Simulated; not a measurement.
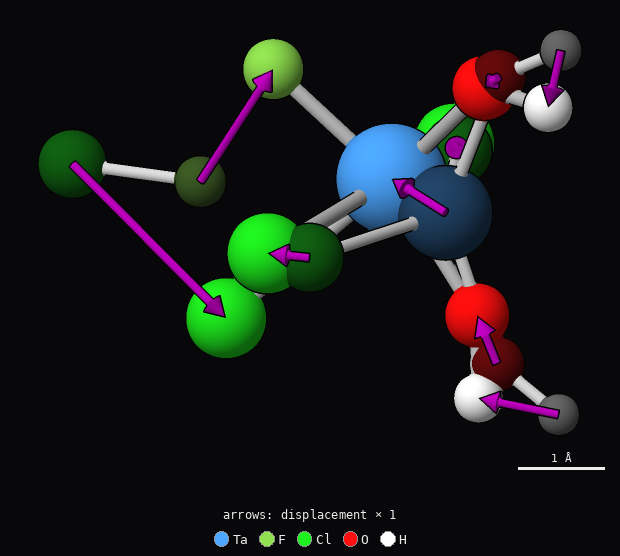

This is a relaxation of TaH2O2Cl3F (multiplicity 2). The starting structure is drawn faded, the final one solid; purple arrows show the displacements, at their true length. The two geometries are superimposed by the best rigid fit.

Style: ball-and-stick. Shown at a tilt.

The run was meant to prepare an end point of a later path (reaction) calculation, from a guessed geometry; whether the relaxed structure still is that end point isn't judged here.

Theory: UKS PBE/def2-SVP.

The input:
```yaml
crystal:
  periodic: [false, false, false]
  atoms:
    - { symbol: Ta, position_ang: [-0.45445, 0.013811, 0.189455] }
    - { symbol: F, position_ang: [2.662467, 0.005964, -0.063101] }
    - { symbol: Cl, position_ang: [0.514147, -0.017932, 2.311259] }
    - { symbol: Cl, position_ang: [0.152335, 0.020294, -2.06133] }
    - { symbol: O, position_ang: [-1.094418, 1.795634, 0.274206] }
    - { symbol: H, position_ang: [-1.91355, 2.281455, 0.463081] }
    - { symbol: O, position_ang: [-1.147788, -1.748269, 0.24573] }
    - { symbol: H, position_ang: [-1.984967, -2.209705, 0.415521] }
    - { symbol: Cl, position_ang: [4.264025, -0.042954, -0.115421] }
magnetization:
  spin_polarized: true
  initial_magnetization: 1
basis:
  gaussian: { orbitals: def2-SVP }
hamiltonian:
  xc: pbe
relax:
  f_tol: 0.03
  max_steps: 50
```

Command:
```bash
dft run input.yaml --threads 4 --pin off --max-ram 5120MiB --backend cpu --events-out ev --progress --plain --runs-dir out
```

Atoms of which element are displaced furthest, and by how much?

Chlorine: up to 2.64 Å, against 1.68 Å for fluorine.

What happened in the run?

After 43 accepted moves (47 points after the start) the energy has fallen by 4.227 eV. Largest force component: 3.3 eV/Å at the start, 0.022 eV/Å at the end. The line search rejected the trial steps at points 10, 15, 36, 42 of the run, counted from 0. The atom that moves furthest after the best rigid fit is Cl9 (2.64 Å). By element the largest moves are Cl 2.64 Å, F 1.68 Å, H 0.97 Å, Ta 0.86 Å, O 0.62 Å. Among the contacts that change: Ta1–Cl9 4.729 → 2.601 Å, Cl3–Cl9 4.467 → 2.685 Å, F2–Cl9 1.603 → 3.002 Å, Ta1–F2 3.127 → 1.897 Å. New bonds form, among them: Ta1–Cl9 (4.73 → 2.60 Å), Ta1–F2 (3.13 → 1.90 Å). Bonds break, among them: F2–Cl9 (1.60 → 3.00 Å). Bond angles that change, for instance: O5–Ta1–O7 138.6° → 96.2°, Cl3–Ta1–Cl4 140.4° → 160.2°, Cl3–Ta1–O5 96.4° → 86.2°. Among other motions, groups turn about Ta1–O5 by about 140°. Cost: 5 min on 4 threads of Arm Neoverse V2, on a shared host, peak memory 0.41 GiB.

Limits of the set-up: the start holds two separate molecules, 3.1 Å apart at their closest, whose relative position is a soft coordinate and is computed without a dispersion correction.
